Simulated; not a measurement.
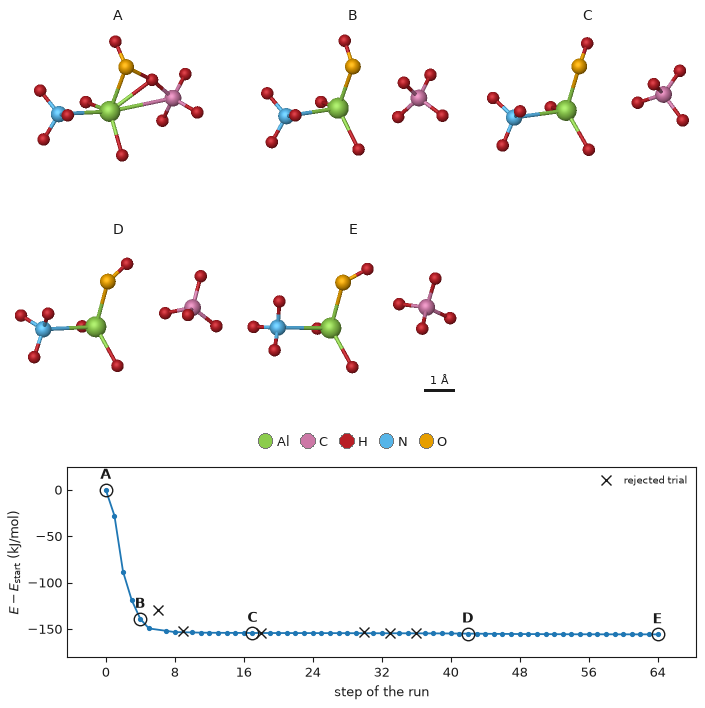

Frames of a relaxation of CH10AlNO (started from a transition state, displaced along its imaginary mode), marked on the history of the run. A ball-and-stick model, seen at a tilt.

Theory: RKS PBE0-D4/def2-TZVP. (force threshold 0.005 eV/Å; at most 200 steps)

### Describe the path.

The atom that moves furthest after the best rigid fit is an H atom (1.69 Å). By element the largest moves are H 1.69 Å, C 0.71 Å, O 0.62 Å, Al 0.58 Å, N 0.55 Å. Among the contacts that change: H–O 1.306 → 3.330 Å, Al–H 1.775 → 3.125 Å, Al–C 2.297 → 3.571 Å, Al–H 2.334 → 3.118 Å. Bonds break, among them: Al–C (2.30 → 3.57 Å), Al–H (1.77 → 3.12 Å). Among the angles between lasting bonds that change: H–C–H 126.3° → 109.9°, H–Al–N 89.8° → 102.9°, H–Al–N 94.9° → 103.0°. Among other motions, groups turn about Al–O by about 100°, Al–N by about 50°. The energy falls by 155.7 kJ/mol in 58 accepted moves (64 points after the start). The largest force component goes from 1.9 to 0.00086 eV/Å. The line search rejected the trial steps at points 6, 9, 18, 30, 33, 36 of the run, counted from 0. From step 0 to 4: an H atom moves most (0.60 Å), energy −139.1 kJ/mol. From step 4 to 17: H atoms move most (0.53 Å), energy −15.2 kJ/mol. From step 17 to 42: an H atom moves most (0.60 Å), energy −0.69 kJ/mol. From step 42 to 64: an H atom moves most (0.58 Å), energy −0.79 kJ/mol.

| step | E − E(0), kJ/mol | largest force component, eV/Å | note |
| --- | --- | --- | --- |
| 0 | 0.00 | 1.9340 |  |
| 1 | -27.67 | 2.3476 |  |
| 2 | -88.16 | 2.0117 |  |
| 3 | -118.67 | 1.2549 |  |
| 4 | -139.07 | 0.2802 |  |
| 5 | -149.37 | 0.4340 |  |
| 6 | -129.78 | 3.2267 | rejected |
| 7 | -151.93 | 0.2689 |  |
| 8 | -153.27 | 0.0700 |  |
| 9 | -151.80 | 1.2976 | rejected |
| 10 | -153.65 | 0.0994 |  |
| 13 | -154.06 | 0.0582 |  |
| 16 | -154.19 | 0.0538 |  |
| 19 | -154.29 | 0.0268 |  |
| 21 | -154.33 | 0.0315 |  |
| 24 | -154.38 | 0.0757 |  |
| 27 | -154.42 | 0.0984 |  |
| 30 | -152.84 | 0.6688 | rejected |
| 33 | -153.80 | 0.5259 | rejected |
| 36 | -154.54 | 0.1526 | rejected |
| 38 | -154.69 | 0.0800 |  |
| 41 | -154.86 | 0.0556 |  |
| 44 | -155.08 | 0.0769 |  |
| 47 | -155.30 | 0.0856 |  |
| 50 | -155.46 | 0.0949 |  |
| 53 | -155.57 | 0.1296 |  |
| 55 | -155.64 | 0.0233 |  |
| 58 | -155.69 | 0.0536 |  |
| 61 | -155.72 | 0.0138 |  |
| 64 | -155.72 | 0.0009 |  |

The PBE0-D4/def2-TZVP run behind this (14 atoms in its input) took 96 s of wall time on 8 threads of Arm Neoverse V1. Command: `dft run in.yaml --threads 8 --pin off --events-out ev --progress --plain --max-ram 19148MiB`. The host was shared with other jobs. The program was a development build.
